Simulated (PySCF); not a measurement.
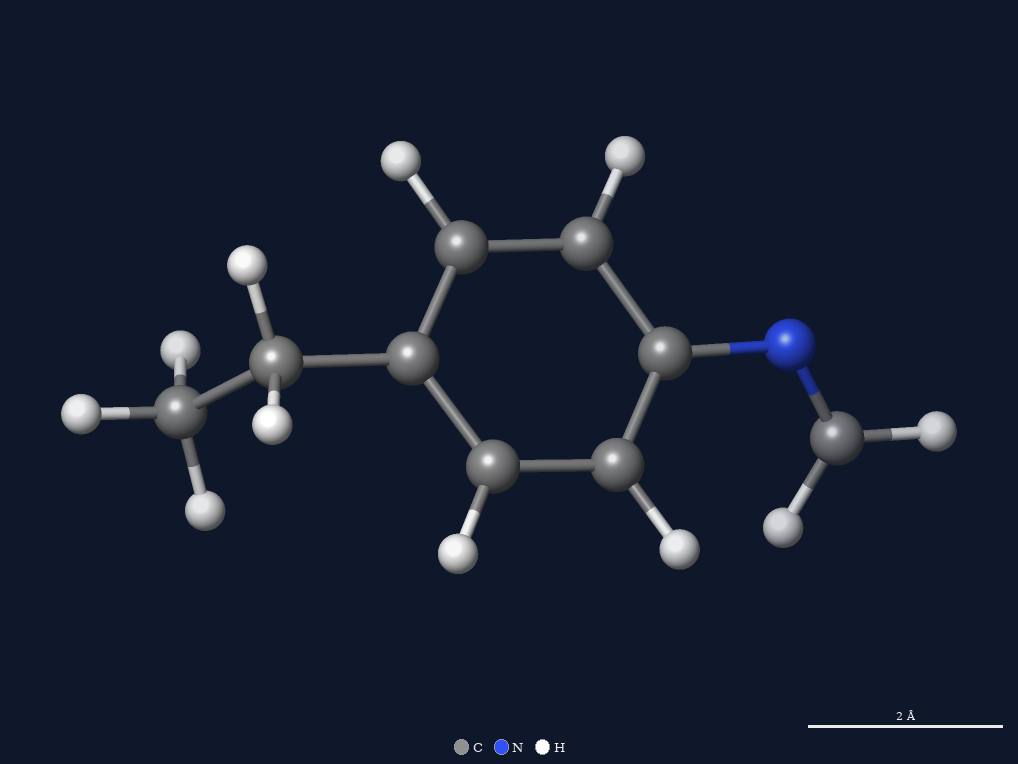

Every bond is drawn as one stick, whatever its order.

Describe the molecule.

Formula C₉H₁₁N. As SMILES it reads `C=Nc1ccc(CC)cc1`. Independent rings (smallest set): 1 of 6 members, 1 of them aromatic. Among its groups: imine. The point group is C1. Coordination: 7 C trigonal planar; 1 N bent; 2 C tetrahedral.

The parts below concern this one geometry. Atoms keep their numbers from picture to picture. The computed structure is the end point of a PBE0-D3(BJ)/def2-SVP optimisation. No frequency run is at hand to confirm it as a minimum.

**Shape**

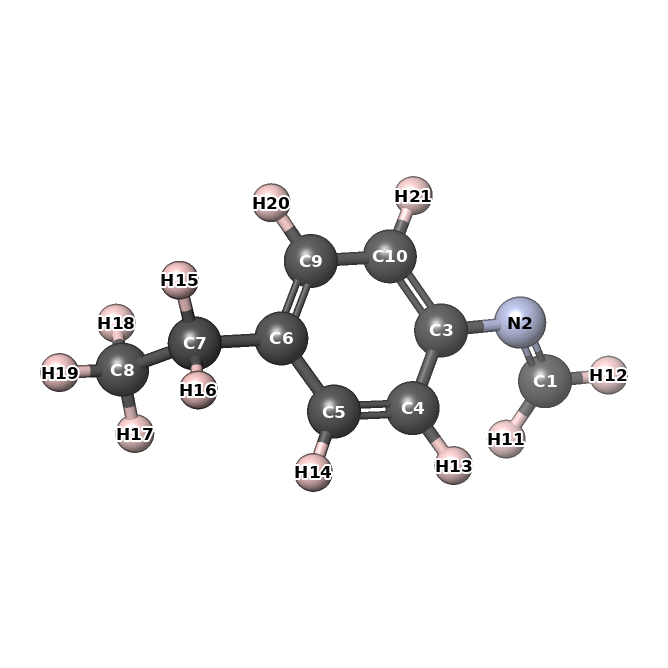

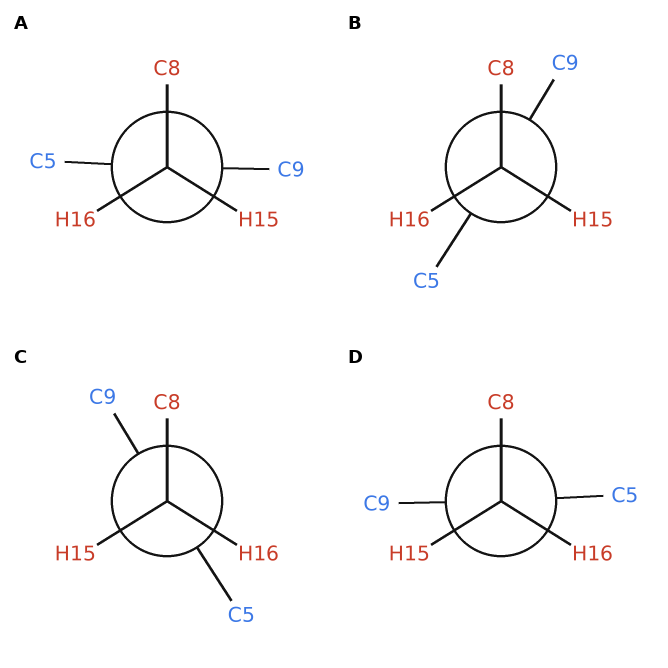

Depth is shown by fading: the farther an atom, the more it takes the colour of the background. Bonds that would overlap in a projection are set slightly apart. No frequency run is at hand to confirm it as a minimum.

Which Newman projection shows the view along C7–C6, with C7 in front?

Answer. A. The torsion angle C8–C7–C6–C5 is −87°, about perpendicular.

**NMR shielding**

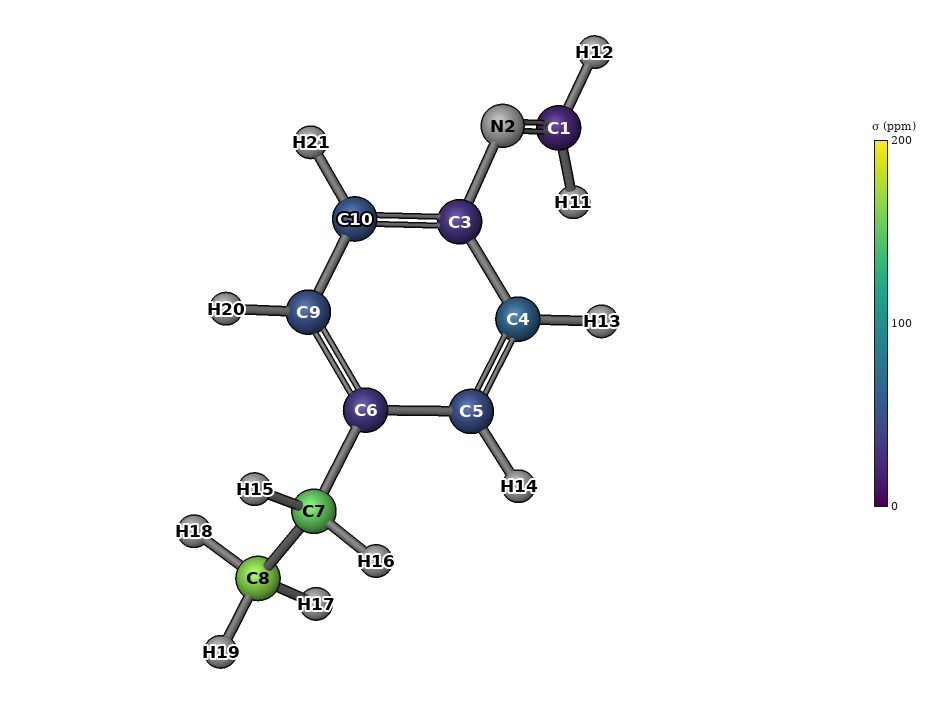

Atoms are coloured by their isotropic NMR shieldings (C only, the others grey). No frequency run is at hand to confirm it as a minimum. Properties computed with GIAO PBE0/pcSseg-1 NMR shielding, non-relativistic, IEF-PCM methanol (PySCF 2.14.0).

Give the isotropic NMR shieldings of the C atoms atom by atom.

| atom | σ (ppm) |
| --- | --- |
| C1 | 21.5 |
| C3 | 29.0 |
| C4 | 62.6 |
| C5 | 48.7 |
| C6 | 34.0 |
| C7 | 152.2 |
| C8 | 163.9 |
| C9 | 49.7 |
| C10 | 53.9 |

**Dipole moment**

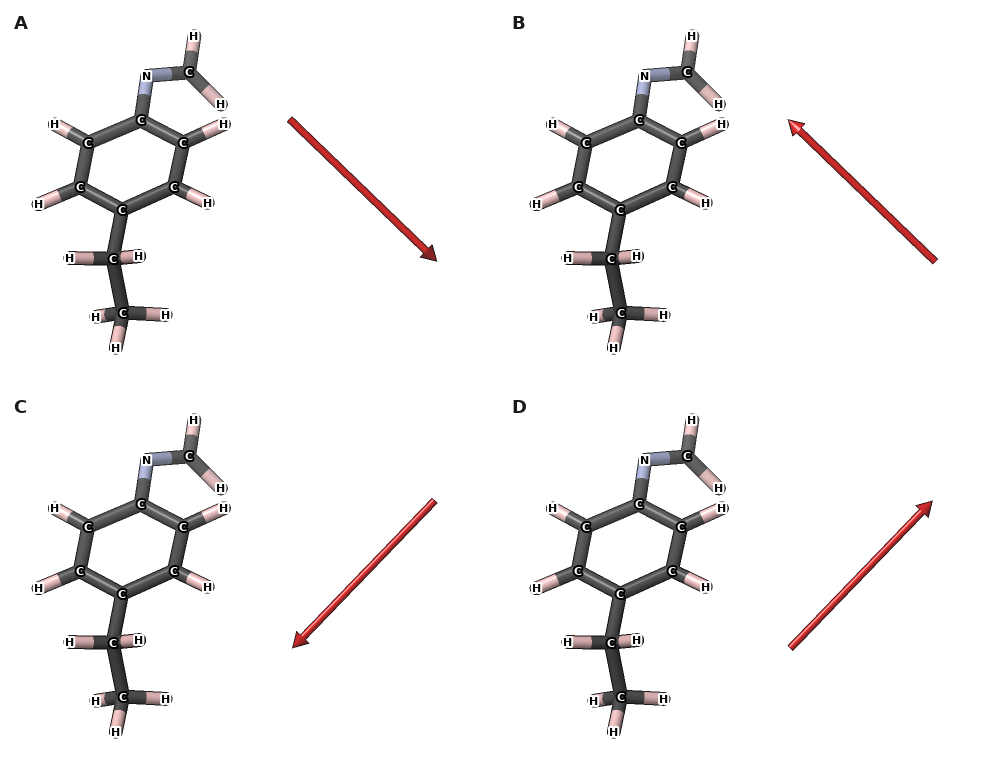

The same molecule four times, each with an arrow. No frequency run is at hand to confirm it as a minimum. Method: PBE0/pcSseg-1 in dichloromethane (IEF-PCM) (PySCF 2.14.0).

Which arrow points along the dipole moment, from the negative to the positive end?

Answer. A. The dipole moment is 2.29 D.

**Ring current**

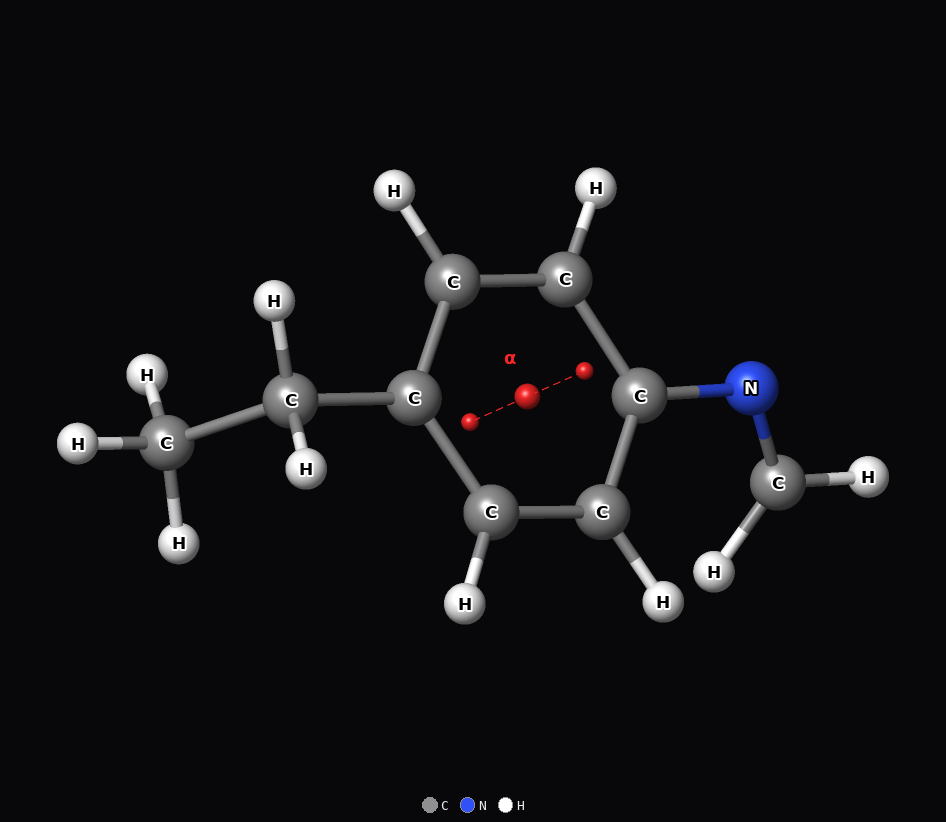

The small points mark where nucleus-independent chemical shifts (NICS) were computed: at the centre of each lettered ring and 1 Å above and below it. No frequency run is at hand to confirm it as a minimum. Method: GIAO PBE0/pcSseg-1 NMR shielding, non-relativistic, IEF-PCM methanol (PySCF 2.14.0).

Give NICS(0), NICS(1) and the out-of-plane component NICS(1)zz for each ring (means of the two sides).

| ring | members | NICS(0) | NICS(1) | NICS(1)zz |
| --- | --- | --- | --- | --- |
| α | C6 | −8.6 | −10.9 | −26.9 |

Values in ppm.

What do the values say about the ring currents?

Answer. Ring α: diatropic, as in an aromatic ring. NICS is one index among several.

Wall time of the runs with 21 atoms in the input: PBE0/pcSseg-1 NMR shielding (2 runs), 2.1 to 2.3 min each; PBE0-D3(BJ)/def2-SVP geometry optimisation, 4.5 min. They ran on one thread (processor not recorded). This isn't a like-for-like benchmark.
